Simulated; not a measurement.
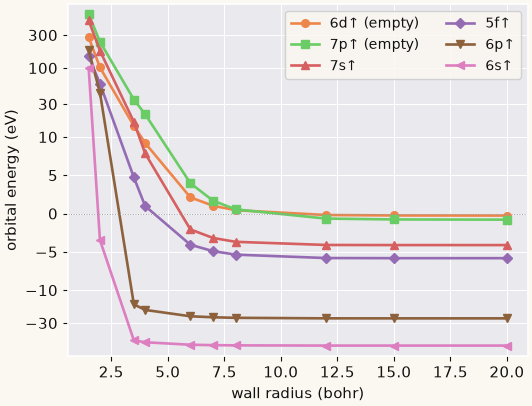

The neutral nobelium atom; electrons: [Rn] 5f14 7s2. It is put inside a hard spherical wall of varying radius. All numbers are computed, not measured: scalar-relativistic Kohn-Sham, PBE, spin-polarised, spherical densities, finite nucleus (the in-house radial solver). The plot shows the outer orbital energies (spin up), on a scale that is linear within ±10 eV and logarithmic beyond.

**Describe the level shifts under confinement.**

The levels rise as the wall closes in: 6d↑ goes from −0.262 eV at 20 bohr to 279.6 eV at 1.5 bohr and passes zero between 12 and 8 bohr. On compression 6d↑ drops below 7p↑ between 12 and 8 bohr, 6d↑ drops below 7s↑ between 4 and 3.5 bohr and 5f↑ drops below 6p↑ between 2 and 1.5 bohr; in each crossing pair the level of higher l rises less. The fastest to rise is 7p↑ (by 602.5 eV), the slowest 5f↑ (by 154.0 eV): the wall presses hardest on the most extended orbitals.

Timing: 10 timed runs behind this took 0.29 to 0.37 s of wall time each (median 0.35 s), on one thread (processor not recorded).
